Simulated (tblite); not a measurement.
**Run report: C$_{6}$H$_{15}$N$_{2}$ (charge +1), relaxed scan**

The run: relaxed scan of C$_{6}$H$_{15}$N$_{2}$, charge +1. Method and program: GFN2-xTB relaxed scan under a harmonic restraint, gas phase (tblite 0.8.0).

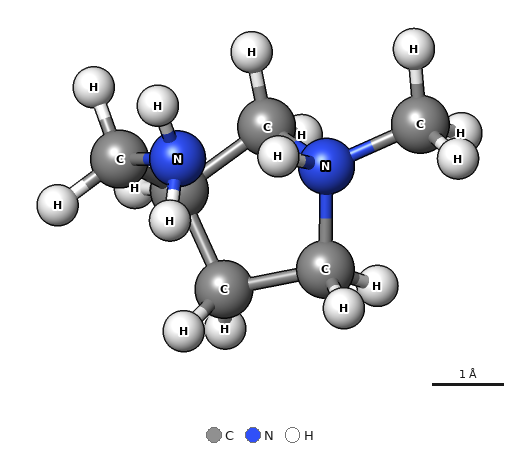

Fig. 1: The input geometry (ball-and-stick view, seen at a tilt). Bond lengths as drawn: C–C 1.53 to 1.54 Å, C–H 1.09 Å, C–N 1.46 to 1.48 Å and H–N 1.01 to 1.11 Å.

**The input**
```
{"job": {"xc": "GFN2-xTB", "basis": "xTB", "coordinate": [["d", [11, 1], 1], ["d", [11, 6], -1]], "kind": "drive"}, "charge": 1, "multiplicity": 1}
C     -2.208383     0.313399     0.998289
N     -0.917208     0.188152     0.331779
C     -0.806637     0.886408    -0.965852
C      0.455887     0.291040    -1.610122
C      0.841417    -0.893737    -0.701221
C      1.928042    -0.519718     0.321992
N      1.483885     0.614263     1.155374
C     -0.471049    -1.185313     0.026389
H     -2.434519     1.363106     1.174821
H     -2.997648    -0.118346     0.382365
H     -2.183827    -0.207466     1.953252
H     -0.047045     0.546962     0.921293
H     -1.694249     0.671449    -1.564015
H     -0.745026     1.962867    -0.810782
H      1.262320     1.017991    -1.675319
H      0.244818    -0.051839    -2.620542
H      1.191150    -1.749082    -1.277142
H      2.108186    -1.381596     0.966743
H      2.861875    -0.300192    -0.202817
H      1.835677     0.533049     2.102450
H      1.826412     1.494100     0.782618
H     -0.342135    -1.764090     0.940106
H     -1.196696    -1.684419    -0.619582
```

The first line tells a small driver script what to run in tblite; the rest is the geometry in Å.

Hardware: 1 CPU thread, shared host.

Launch command:
```bash
OMP_NUM_THREADS=1 python <driver script> task.json out
```

**The program's output**
```
point  coordinate     E/eV
  0     -0.337     -706.08118
  1     -0.230     -706.06434
  2     -0.122     -706.04118
  3     -0.010     -706.01610
```

**Results in brief**

```csv
quantity,value
outcome,converged
peak memory,0.19 GiB
```

Cost: the tblite run behind this (23 atoms in its input) took 0.32 s of wall time on one thread of Arm Neoverse V1. The machine was shared, so the time is rough.
